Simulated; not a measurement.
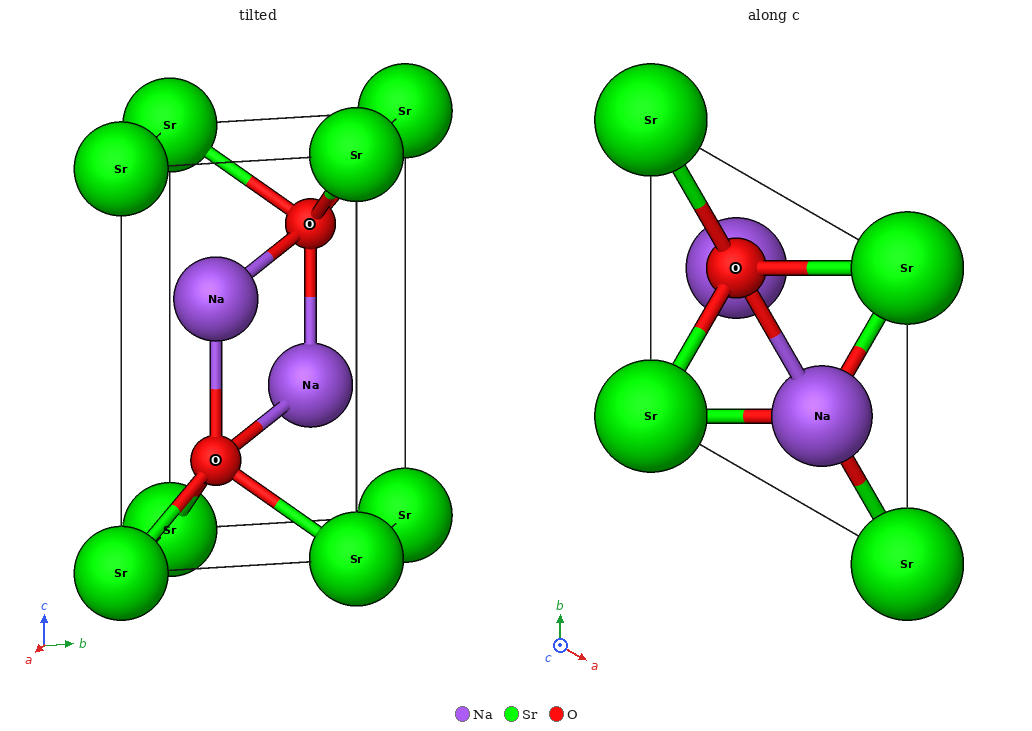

Shown here is a ball-and-stick view of the crystal, taken slightly off an axis and along the c axis. One conventional unit cell is framed, with atoms on its boundary repeated.

Na2SrO2, CaAl₂Si₂ type, space group P-3m1 (No. 164), a = 3.789 Å, b = 3.789 Å, c = 6.271 Å, α = 90.00°, β = 90.00°, γ = 120.00°. The initial geometry was a structure type filled with these elements by a generator (whether the compound takes this form wasn't checked). Earlier steps of the study may have refined or changed the cell and positions. The program was used for an electronic-structure calculation on it.

This one geometry was computed with an electronic-structure code (DFT, plane waves, PAW) at three levels of theory: PBE, HSE06 and r2SCAN.

**Which level gives the highest pressure at this volume, and what does that say about its equilibrium volume?**

Highest: PBE (0.0 GPa), which points to the largest equilibrium volume. Lowest, with the smallest volume: HSE06 (-2.1 GPa) and r2SCAN (-2.2 GPa). Levels within 0.5 GPa of each other can't be told apart.

**How does the band gap change with the level of theory?**

PBE: a gap of 2.63 eV, direct; r2SCAN: a gap of 3.19 eV, direct; HSE06: a gap of 4.05 eV, direct.

**Collect the results in a table.**

| level | cutoff (eV) | k-mesh of the run's cell | gap (eV) | pressure (GPa) |
| --- | --- | --- | --- | --- |
| PBE | 420 | 6×6×4 | 2.63 | 0.0 |
| HSE06 | 420 | 6×6×4 | 4.05 | -2.1 |
| r2SCAN | 500 | 6×6×4 | 3.19 | -2.2 |

Gaps are taken on the k-mesh, the band path or extra points of each run.

Wall time of the runs with 5 atoms in the input: PBE single point, 32 s; r2SCAN single point, 45 s; HSE06 single point, 9.1 min. They ran on one thread of Arm Neoverse V2. Launch command: `dft run input.yaml --threads 1 --pin off --max-ram 2048MiB --backend cpu --events-out ev --progress --plain --runs-dir out`. The times give a sense of scale, and aren't a controlled comparison. The hosts were shared with other jobs. The program was a development build.
